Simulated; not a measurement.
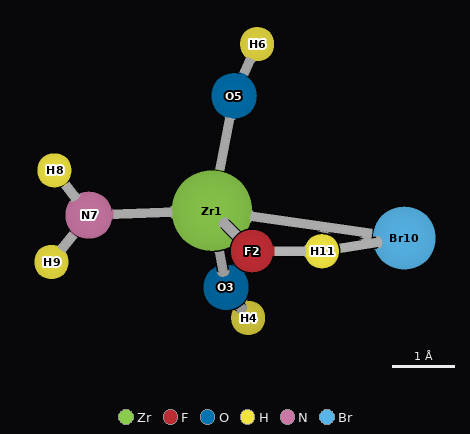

Fig. 1: The input geometry (ball-and-stick view, seen at a tilt; atoms are numbered from 1 in the order of the input). Sticks mark near contacts.

Run report: ZrNH5BrO2F, molecular dynamics (part 1 of 5)

- system: ZrNH5BrO2F
- method: RHF/def2-SVP

It belongs to a series of runs on one base structure; here: dynamics from the highest image of the converged band. Figures and captions count atoms from 1; the log counts them from 0 in places.

Input
```yaml
crystal:
  periodic: [false, false, false]
  atoms:
    - { symbol: Zr, position_ang: [-0.008287, -0.053968, -0.128661] }
    - { symbol: F, position_ang: [0.09864, 0.027453, 1.990826] }
    - { symbol: O, position_ang: [1.634487, -0.415702, -1.039696] }
    - { symbol: H, position_ang: [2.467319, -0.323503, -1.468036] }
    - { symbol: O, position_ang: [-1.233262, 1.243452, -0.815845] }
    - { symbol: H, position_ang: [-1.651856, 2.013571, -1.157535] }
    - { symbol: "N", position_ang: [-1.001399, -1.808561, -0.304536] }
    - { symbol: H, position_ang: [-1.999354, -1.928118, -0.271639] }
    - { symbol: H, position_ang: [-0.574976, -2.701225, -0.485323] }
    - { symbol: Br, position_ang: [1.532344, 2.311373, 1.432033] }
    - { symbol: H, position_ang: [0.711446, 1.000627, 2.070112] }
basis:
  gaussian: { orbitals: def2-SVP }
hamiltonian:
  xc: hf
md:
  timestep: 0.5
  n_steps: 200
  ensemble: nve
  temperature: 300.0
  initial_velocities: maxwell_boltzmann
  seed: 7470
```

Run on 4 threads of Arm Neoverse V1, 24 GiB of memory available, shared host.

Launched with:
```bash
dft run input.yaml --threads 4 --pin off --max-ram 5120MiB --backend cpu --events-out ev --progress --plain --runs-dir out
```

What the program printed
```
Engine: dft, aarch64-unknown-linux-gnu
Functional definition: HF
  exchange = exact_x
  correlation = 0
1531 factors; integrals over basis functions are off by at most 5.0e-4 eV
mean field evaluation 1: about -79589.5394 eV, gradient 6.5e1 eV
mean field evaluation 2: about -79589.6477 eV, gradient 6.5e1 eV
mean field evaluation 4: about -79597.4629 eV, gradient 3.5e0 eV
mean field evaluation 8: about -79597.5302 eV, gradient 3.4e-1 eV
mean field -79597.53061640 eV, -2925.1552970087 hartree, gradient 7.3e-5 eV, S^2 0.000000; 0 other end points of the search recorded, 0 dependent functions left out
the calculation of the forces begins
reference -79597.53061640 eV, -2925.1552970087 hartree; 42, 42 occupied and 102, 102 virtual orbitals, 1531 factors
md step     0: t =     0.00 fs  T =   300.0 K  F+E_penalty+E_count = -79597.53061640 eV  E_kin = 0.349002 eV  conserved = -79597.18161440 eV  (40 SCF iters)
these checks for a lower state are left out or cut short: starts, cluster_reference, orbital_swaps, neighbouring_geometries, increment
1531 factors; integrals over basis functions are off by at most 4.6e-4 eV
mean field evaluation 16: about -79597.5156 eV, gradient 1.0e0 eV
mean field -79597.51777858 eV, -2925.1548252275 hartree, gradient 9.3e-6 eV, S^2 0.000000; 0 other end points of the search recorded, 0 dependent functions left out
the calculation of the forces begins
reference -79597.51777858 eV, -2925.1548252275 hartree; 42, 42 occupied and 102, 102 virtual orbitals, 1531 factors
md step     1: t =     0.50 fs  T =   289.4 K  F+E_penalty+E_count = -79597.51777858 eV  E_kin = 0.336683 eV  conserved = -79597.18109558 eV  (40 SCF iters)
[... from here on the SCF iterations and repeated set-up lines of each step are left out, up to the last step ...]
md step     2: t =     1.00 fs  T =   263.6 K  F+E_penalty+E_count = -79597.48662325 eV  E_kin = 0.306625 eV  conserved = -79597.17999862 eV  (40 SCF iters)
md step     3: t =     1.50 fs  T =   236.2 K  F+E_penalty+E_count = -79597.45372943 eV  E_kin = 0.274801 eV  conserved = -79597.17892860 eV  (40 SCF iters)
md step     4: t =     2.00 fs  T =   220.8 K  F+E_penalty+E_count = -79597.43536392 eV  E_kin = 0.256890 eV  conserved = -79597.17847401 eV  (41 SCF iters)
md step     5: t =     2.50 fs  T =   223.2 K  F+E_penalty+E_count = -79597.43850684 eV  E_kin = 0.259649 eV  conserved = -79597.17885735 eV  (41 SCF iters)
md step     6: t =     3.00 fs  T =   238.6 K  F+E_penalty+E_count = -79597.45742523 eV  E_kin = 0.277613 eV  conserved = -79597.17981196 eV  (41 SCF iters)
md step     7: t =     3.50 fs  T =   255.1 K  F+E_penalty+E_count = -79597.47760166 eV  E_kin = 0.296805 eV  conserved = -79597.18079652 eV  (41 SCF iters)
md step     8: t =     4.00 fs  T =   260.2 K  F+E_penalty+E_count = -79597.48398385 eV  E_kin = 0.302675 eV  conserved = -79597.18130873 eV  (41 SCF iters)
md step     9: t =     4.50 fs  T =   247.4 K  F+E_penalty+E_count = -79597.46885316 eV  E_kin = 0.287773 eV  conserved = -79597.18107996 eV  (40 SCF iters)
md step    10: t =     5.00 fs  T =   219.9 K  F+E_penalty+E_count = -79597.43602843 eV  E_kin = 0.255841 eV  conserved = -79597.18018753 eV  (40 SCF iters)
md step    11: t =     5.50 fs  T =   189.5 K  F+E_penalty+E_count = -79597.39949558 eV  E_kin = 0.220398 eV  conserved = -79597.17909776 eV  (41 SCF iters)
md step    12: t =     6.00 fs  T =   169.9 K  F+E_penalty+E_count = -79597.37609241 eV  E_kin = 0.197635 eV  conserved = -79597.17845734 eV  (40 SCF iters)
md step    13: t =     6.50 fs  T =   169.4 K  F+E_penalty+E_count = -79597.37570450 eV  E_kin = 0.197072 eV  conserved = -79597.17863298 eV  (40 SCF iters)
md step    14: t =     7.00 fs  T =   185.9 K  F+E_penalty+E_count = -79597.39573859 eV  E_kin = 0.216298 eV  conserved = -79597.17944031 eV  (41 SCF iters)
md step    15: t =     7.50 fs  T =   209.2 K  F+E_penalty+E_count = -79597.42376827 eV  E_kin = 0.243403 eV  conserved = -79597.18036505 eV  (40 SCF iters)
md step    16: t =     8.00 fs  T =   227.2 K  F+E_penalty+E_count = -79597.44529519 eV  E_kin = 0.264333 eV  conserved = -79597.18096262 eV  (41 SCF iters)
md step    17: t =     8.50 fs  T =   231.9 K  F+E_penalty+E_count = -79597.45079567 eV  E_kin = 0.269764 eV  conserved = -79597.18103144 eV  (41 SCF iters)
md step    18: t =     9.00 fs  T =   222.3 K  F+E_penalty+E_count = -79597.43915216 eV  E_kin = 0.258580 eV  conserved = -79597.18057219 eV  (41 SCF iters)
md step    19: t =     9.50 fs  T =   204.5 K  F+E_penalty+E_count = -79597.41767433 eV  E_kin = 0.237915 eV  conserved = -79597.17975973 eV  (66 SCF iters)
md step    20: t =    10.00 fs  T =   189.2 K  F+E_penalty+E_count = -79597.39912996 eV  E_kin = 0.220162 eV  conserved = -79597.17896810 eV  (41 SCF iters)
md step    21: t =    10.50 fs  T =   186.6 K  F+E_penalty+E_count = -79597.39574751 eV  E_kin = 0.217069 eV  conserved = -79597.17867883 eV  (40 SCF iters)
md step    22: t =    11.00 fs  T =   200.1 K  F+E_penalty+E_count = -79597.41192884 eV  E_kin = 0.232765 eV  conserved = -79597.17916342 eV  (40 SCF iters)
md step    23: t =    11.50 fs  T =   223.7 K  F+E_penalty+E_count = -79597.44039597 eV  E_kin = 0.260210 eV  conserved = -79597.18018582 eV  (40 SCF iters)
md step    24: t =    12.00 fs  T =   244.8 K  F+E_penalty+E_count = -79597.46588853 eV  E_kin = 0.284786 eV  conserved = -79597.18110288 eV  (40 SCF iters)
md step    25: t =    12.50 fs  T =   252.3 K  F+E_penalty+E_count = -79597.47479821 eV  E_kin = 0.293462 eV  conserved = -79597.18133660 eV  (40 SCF iters)
md step    26: t =    13.00 fs  T =   243.3 K  F+E_penalty+E_count = -79597.46379372 eV  E_kin = 0.282990 eV  conserved = -79597.18080412 eV  (41 SCF iters)
md step    27: t =    13.50 fs  T =   224.5 K  F+E_penalty+E_count = -79597.44108107 eV  E_kin = 0.261138 eV  conserved = -79597.17994342 eV  (40 SCF iters)
md step    28: t =    14.00 fs  T =   206.8 K  F+E_penalty+E_count = -79597.41993539 eV  E_kin = 0.240631 eV  conserved = -79597.17930451 eV  (40 SCF iters)
md step    29: t =    14.50 fs  T =   198.9 K  F+E_penalty+E_count = -79597.41046177 eV  E_kin = 0.231355 eV  conserved = -79597.17910715 eV  (40 SCF iters)
md step    30: t =    15.00 fs  T =   203.5 K  F+E_penalty+E_count = -79597.41601371 eV  E_kin = 0.236790 eV  conserved = -79597.17922367 eV  (41 SCF iters)
md step    31: t =    15.50 fs  T =   219.4 K  F+E_penalty+E_count = -79597.43477477 eV  E_kin = 0.255294 eV  conserved = -79597.17948031 eV  (40 SCF iters)
md step    32: t =    16.00 fs  T =   242.9 K  F+E_penalty+E_count = -79597.46241083 eV  E_kin = 0.282594 eV  conserved = -79597.17981714 eV  (41 SCF iters)
md step    33: t =    16.50 fs  T =   269.2 K  F+E_penalty+E_count = -79597.49332073 eV  E_kin = 0.313118 eV  conserved = -79597.18020286 eV  (41 SCF iters)
md step    34: t =    17.00 fs  T =   293.0 K  F+E_penalty+E_count = -79597.52140554 eV  E_kin = 0.340873 eV  conserved = -79597.18053205 eV  (40 SCF iters)
md step    35: t =    17.50 fs  T =   310.4 K  F+E_penalty+E_count = -79597.54174716 eV  E_kin = 0.361101 eV  conserved = -79597.18064659 eV  (40 SCF iters)
md step    36: t =    18.00 fs  T =   320.1 K  F+E_penalty+E_count = -79597.55289669 eV  E_kin = 0.372437 eV  conserved = -79597.18046016 eV  (41 SCF iters)
md step    37: t =    18.50 fs  T =   324.8 K  F+E_penalty+E_count = -79597.55795921 eV  E_kin = 0.377869 eV  conserved = -79597.18009012 eV  (40 SCF iters)
md step    38: t =    19.00 fs  T =   329.1 K  F+E_penalty+E_count = -79597.56266254 eV  E_kin = 0.382824 eV  conserved = -79597.17983814 eV  (41 SCF iters)
md step    39: t =    19.50 fs  T =   336.1 K  F+E_penalty+E_count = -79597.57092132 eV  E_kin = 0.390997 eV  conserved = -79597.17992389 eV  (40 SCF iters)
md step    40: t =    20.00 fs  T =   345.2 K  F+E_penalty+E_count = -79597.58175535 eV  E_kin = 0.401539 eV  conserved = -79597.18021667 eV  (41 SCF iters)
md step    41: t =    20.50 fs  T =   353.1 K  F+E_penalty+E_count = -79597.59118306 eV  E_kin = 0.410821 eV  conserved = -79597.18036157 eV  (41 SCF iters)
md step    42: t =    21.00 fs  T =   358.4 K  F+E_penalty+E_count = -79597.59715103 eV  E_kin = 0.416929 eV  conserved = -79597.18022210 eV  (40 SCF iters)
md step    43: t =    21.50 fs  T =   362.3 K  F+E_penalty+E_count = -79597.60144974 eV  E_kin = 0.421427 eV  conserved = -79597.18002309 eV  (41 SCF iters)
md step    44: t =    22.00 fs  T =   366.8 K  F+E_penalty+E_count = -79597.60670309 eV  E_kin = 0.426717 eV  conserved = -79597.17998579 eV  (41 SCF iters)
md step    45: t =    22.50 fs  T =   372.5 K  F+E_penalty+E_count = -79597.61336101 eV  E_kin = 0.433339 eV  conserved = -79597.18002189 eV  (41 SCF iters)
md step    46: t =    23.00 fs  T =   379.0 K  F+E_penalty+E_count = -79597.62087320 eV  E_kin = 0.440954 eV  conserved = -79597.17991943 eV  (41 SCF iters)
md step    47: t =    23.50 fs  T =   387.6 K  F+E_penalty+E_count = -79597.63062106 eV  E_kin = 0.450948 eV  conserved = -79597.17967279 eV  (40 SCF iters)
md step    48: t =    24.00 fs  T =   401.0 K  F+E_penalty+E_count = -79597.64602802 eV  E_kin = 0.466524 eV  conserved = -79597.17950374 eV  (41 SCF iters)
md step    49: t =    24.50 fs  T =   421.0 K  F+E_penalty+E_count = -79597.66938727 eV  E_kin = 0.489756 eV  conserved = -79597.17963120 eV  (41 SCF iters)
md step    50: t =    25.00 fs  T =   445.7 K  F+E_penalty+E_count = -79597.69862549 eV  E_kin = 0.518542 eV  conserved = -79597.18008361 eV  (41 SCF iters)
md step    51: t =    25.50 fs  T =   469.5 K  F+E_penalty+E_count = -79597.72684505 eV  E_kin = 0.546165 eV  conserved = -79597.18067972 eV  (41 SCF iters)
md step    52: t =    26.00 fs  T =   484.8 K  F+E_penalty+E_count = -79597.74507252 eV  E_kin = 0.563949 eV  conserved = -79597.18112321 eV  (65 SCF iters)
md step    53: t =    26.50 fs  T =   486.3 K  F+E_penalty+E_count = -79597.74681948 eV  E_kin = 0.565682 eV  conserved = -79597.18113747 eV  (40 SCF iters)
md step    54: t =    27.00 fs  T =   474.2 K  F+E_penalty+E_count = -79597.73229964 eV  E_kin = 0.551682 eV  conserved = -79597.18061813 eV  (40 SCF iters)
md step    55: t =    27.50 fs  T =   455.7 K  F+E_penalty+E_count = -79597.70991407 eV  E_kin = 0.530166 eV  conserved = -79597.17974807 eV  (41 SCF iters)
md step    56: t =    28.00 fs  T =   442.2 K  F+E_penalty+E_count = -79597.69337752 eV  E_kin = 0.514379 eV  conserved = -79597.17899823 eV  (41 SCF iters)
md step    57: t =    28.50 fs  T =   443.7 K  F+E_penalty+E_count = -79597.69493037 eV  E_kin = 0.516188 eV  conserved = -79597.17874201 eV  (40 SCF iters)
md step    58: t =    29.00 fs  T =   463.6 K  F+E_penalty+E_count = -79597.71860157 eV  E_kin = 0.539366 eV  conserved = -79597.17923534 eV  (40 SCF iters)
md step    59: t =    29.50 fs  T =   495.5 K  F+E_penalty+E_count = -79597.75673082 eV  E_kin = 0.576432 eV  conserved = -79597.18029837 eV  (41 SCF iters)
md step    60: t =    30.00 fs  T =   525.6 K  F+E_penalty+E_count = -79597.79282153 eV  E_kin = 0.611431 eV  conserved = -79597.18139059 eV  (41 SCF iters)
md step    61: t =    30.50 fs  T =   539.8 K  F+E_penalty+E_count = -79597.80983007 eV  E_kin = 0.627916 eV  conserved = -79597.18191412 eV  (41 SCF iters)
md step    62: t =    31.00 fs  T =   531.0 K  F+E_penalty+E_count = -79597.79930896 eV  E_kin = 0.617705 eV  conserved = -79597.18160427 eV  (41 SCF iters)
md step    63: t =    31.50 fs  T =   502.8 K  F+E_penalty+E_count = -79597.76561787 eV  E_kin = 0.584959 eV  conserved = -79597.18065845 eV  (41 SCF iters)
md step    64: t =    32.00 fs  T =   467.2 K  F+E_penalty+E_count = -79597.72310831 eV  E_kin = 0.543551 eV  conserved = -79597.17955686 eV  (41 SCF iters)
md step    65: t =    32.50 fs  T =   438.4 K  F+E_penalty+E_count = -79597.68877997 eV  E_kin = 0.509988 eV  conserved = -79597.17879216 eV  (41 SCF iters)
md step    66: t =    33.00 fs  T =   426.3 K  F+E_penalty+E_count = -79597.67457511 eV  E_kin = 0.495911 eV  conserved = -79597.17866391 eV  (41 SCF iters)
md step    67: t =    33.50 fs  T =   432.7 K  F+E_penalty+E_count = -79597.68265430 eV  E_kin = 0.503419 eV  conserved = -79597.17923499 eV  (41 SCF iters)
md step    68: t =    34.00 fs  T =   451.1 K  F+E_penalty+E_count = -79597.70489937 eV  E_kin = 0.524736 eV  conserved = -79597.18016317 eV  (40 SCF iters)
md step    69: t =    34.50 fs  T =   469.4 K  F+E_penalty+E_count = -79597.72717495 eV  E_kin = 0.546119 eV  conserved = -79597.18105560 eV  (41 SCF iters)
md step    70: t =    35.00 fs  T =   476.8 K  F+E_penalty+E_count = -79597.73610687 eV  E_kin = 0.554685 eV  conserved = -79597.18142174 eV  (41 SCF iters)
md step    71: t =    35.50 fs  T =   469.1 K  F+E_penalty+E_count = -79597.72669707 eV  E_kin = 0.545736 eV  conserved = -79597.18096151 eV  (40 SCF iters)
md step    72: t =    36.00 fs  T =   452.8 K  F+E_penalty+E_count = -79597.70658969 eV  E_kin = 0.526713 eV  conserved = -79597.17987671 eV  (41 SCF iters)
md step    73: t =    36.50 fs  T =   441.5 K  F+E_penalty+E_count = -79597.69250534 eV  E_kin = 0.513605 eV  conserved = -79597.17890014 eV  (40 SCF iters)
md step    74: t =    37.00 fs  T =   446.8 K  F+E_penalty+E_count = -79597.69867865 eV  E_kin = 0.519767 eV  conserved = -79597.17891185 eV  (40 SCF iters)
md step    75: t =    37.50 fs  T =   468.4 K  F+E_penalty+E_count = -79597.72480355 eV  E_kin = 0.544863 eV  conserved = -79597.17994086 eV  (40 SCF iters)
md step    76: t =    38.00 fs  T =   493.5 K  F+E_penalty+E_count = -79597.75526263 eV  E_kin = 0.574055 eV  conserved = -79597.18120807 eV  (41 SCF iters)
md step    77: t =    38.50 fs  T =   506.1 K  F+E_penalty+E_count = -79597.77052712 eV  E_kin = 0.588710 eV  conserved = -79597.18181709 eV  (41 SCF iters)
md step    78: t =    39.00 fs  T =   497.9 K  F+E_penalty+E_count = -79597.76062791 eV  E_kin = 0.579178 eV  conserved = -79597.18144953 eV  (40 SCF iters)
md step    79: t =    39.50 fs  T =   472.8 K  F+E_penalty+E_count = -79597.73042579 eV  E_kin = 0.550015 eV  conserved = -79597.18041094 eV  (40 SCF iters)
md step    80: t =    40.00 fs  T =   443.7 K  F+E_penalty+E_count = -79597.69540528 eV  E_kin = 0.516129 eV  conserved = -79597.17927583 eV  (40 SCF iters)
md step    81: t =    40.50 fs  T =   425.0 K  F+E_penalty+E_count = -79597.67295373 eV  E_kin = 0.494399 eV  conserved = -79597.17855510 eV  (41 SCF iters)
md step    82: t =    41.00 fs  T =   426.1 K  F+E_penalty+E_count = -79597.67427619 eV  E_kin = 0.495756 eV  conserved = -79597.17852034 eV  (41 SCF iters)
md step    83: t =    41.50 fs  T =   447.6 K  F+E_penalty+E_count = -79597.69986247 eV  E_kin = 0.520675 eV  conserved = -79597.17918738 eV  (41 SCF iters)
md step    84: t =    42.00 fs  T =   480.6 K  F+E_penalty+E_count = -79597.73934566 eV  E_kin = 0.559060 eV  conserved = -79597.18028543 eV  (40 SCF iters)
md step    85: t =    42.50 fs  T =   510.9 K  F+E_penalty+E_count = -79597.77568627 eV  E_kin = 0.594324 eV  conserved = -79597.18136210 eV  (41 SCF iters)
md step    86: t =    43.00 fs  T =   524.7 K  F+E_penalty+E_count = -79597.79234491 eV  E_kin = 0.610430 eV  conserved = -79597.18191444 eV  (41 SCF iters)
md step    87: t =    43.50 fs  T =   515.4 K  F+E_penalty+E_count = -79597.78113843 eV  E_kin = 0.599528 eV  conserved = -79597.18161033 eV  (41 SCF iters)
md step    88: t =    44.00 fs  T =   487.1 K  F+E_penalty+E_count = -79597.74722227 eV  E_kin = 0.566645 eV  conserved = -79597.18057773 eV  (41 SCF iters)
md step    89: t =    44.50 fs  T =   453.8 K  F+E_penalty+E_count = -79597.70726615 eV  E_kin = 0.527945 eV  conserved = -79597.17932095 eV  (41 SCF iters)
md step    90: t =    45.00 fs  T =   431.7 K  F+E_penalty+E_count = -79597.68075838 eV  E_kin = 0.502203 eV  conserved = -79597.17855537 eV  (41 SCF iters)
md step    91: t =    45.50 fs  T =   430.1 K  F+E_penalty+E_count = -79597.67911044 eV  E_kin = 0.500398 eV  conserved = -79597.17871209 eV  (28 SCF iters)
md step    92: t =    46.00 fs  T =   447.5 K  F+E_penalty+E_count = -79597.70008555 eV  E_kin = 0.520567 eV  conserved = -79597.17951814 eV  (40 SCF iters)
md step    93: t =    46.50 fs  T =   473.6 K  F+E_penalty+E_count = -79597.73134092 eV  E_kin = 0.550931 eV  conserved = -79597.18040966 eV  (40 SCF iters)
md step    94: t =    47.00 fs  T =   496.8 K  F+E_penalty+E_count = -79597.75887109 eV  E_kin = 0.577948 eV  conserved = -79597.18092336 eV  (40 SCF iters)
md step    95: t =    47.50 fs  T =   510.0 K  F+E_penalty+E_count = -79597.77421859 eV  E_kin = 0.593285 eV  conserved = -79597.18093334 eV  (41 SCF iters)
md step    96: t =    48.00 fs  T =   512.4 K  F+E_penalty+E_count = -79597.77670370 eV  E_kin = 0.596107 eV  conserved = -79597.18059705 eV  (41 SCF iters)
md step    97: t =    48.50 fs  T =   508.1 K  F+E_penalty+E_count = -79597.77123065 eV  E_kin = 0.591057 eV  conserved = -79597.18017360 eV  (41 SCF iters)
md step    98: t =    49.00 fs  T =   502.4 K  F+E_penalty+E_count = -79597.76430506 eV  E_kin = 0.584419 eV  conserved = -79597.17988608 eV  (41 SCF iters)
md step    99: t =    49.50 fs  T =   499.1 K  F+E_penalty+E_count = -79597.76047643 eV  E_kin = 0.580623 eV  conserved = -79597.17985386 eV  (41 SCF iters)
md step   100: t =    50.00 fs  T =   498.9 K  F+E_penalty+E_count = -79597.76042407 eV  E_kin = 0.580373 eV  conserved = -79597.18005089 eV  (41 SCF iters)
md step   101: t =    50.50 fs  T =   499.5 K  F+E_penalty+E_count = -79597.76137032 eV  E_kin = 0.581069 eV  conserved = -79597.18030161 eV  (41 SCF iters)
md step   102: t =    51.00 fs  T =   498.0 K  F+E_penalty+E_count = -79597.75976612 eV  E_kin = 0.579382 eV  conserved = -79597.18038390 eV  (41 SCF iters)
md step   103: t =    51.50 fs  T =   493.7 K  F+E_penalty+E_count = -79597.75457624 eV  E_kin = 0.574347 eV  conserved = -79597.18022923 eV  (41 SCF iters)
md step   104: t =    52.00 fs  T =   488.4 K  F+E_penalty+E_count = -79597.74823475 eV  E_kin = 0.568213 eV  conserved = -79597.18002156 eV  (40 SCF iters)
md step   105: t =    52.50 fs  T =   484.8 K  F+E_penalty+E_count = -79597.74400213 eV  E_kin = 0.564011 eV  conserved = -79597.17999130 eV  (41 SCF iters)
md step   106: t =    53.00 fs  T =   483.6 K  F+E_penalty+E_count = -79597.74269298 eV  E_kin = 0.562581 eV  conserved = -79597.18011183 eV  (41 SCF iters)
md step   107: t =    53.50 fs  T =   483.7 K  F+E_penalty+E_count = -79597.74290124 eV  E_kin = 0.562735 eV  conserved = -79597.18016608 eV  (41 SCF iters)
md step   108: t =    54.00 fs  T =   484.5 K  F+E_penalty+E_count = -79597.74380359 eV  E_kin = 0.563690 eV  conserved = -79597.18011388 eV  (41 SCF iters)
md step   109: t =    54.50 fs  T =   486.2 K  F+E_penalty+E_count = -79597.74572295 eV  E_kin = 0.565577 eV  conserved = -79597.18014633 eV  (41 SCF iters)
md step   110: t =    55.00 fs  T =   487.7 K  F+E_penalty+E_count = -79597.74767947 eV  E_kin = 0.567325 eV  conserved = -79597.18035453 eV  (41 SCF iters)
md step   111: t =    55.50 fs  T =   486.3 K  F+E_penalty+E_count = -79597.74625209 eV  E_kin = 0.565680 eV  conserved = -79597.18057200 eV  (41 SCF iters)
md step   112: t =    56.00 fs  T =   479.1 K  F+E_penalty+E_count = -79597.73794495 eV  E_kin = 0.557361 eV  conserved = -79597.18058414 eV  (40 SCF iters)
```

Run time: the run behind this (11 atoms in its input) needed 7.8 min of wall time on 4 threads of Arm Neoverse V1. The machine was shared, so the time is rough. The program was a development build.
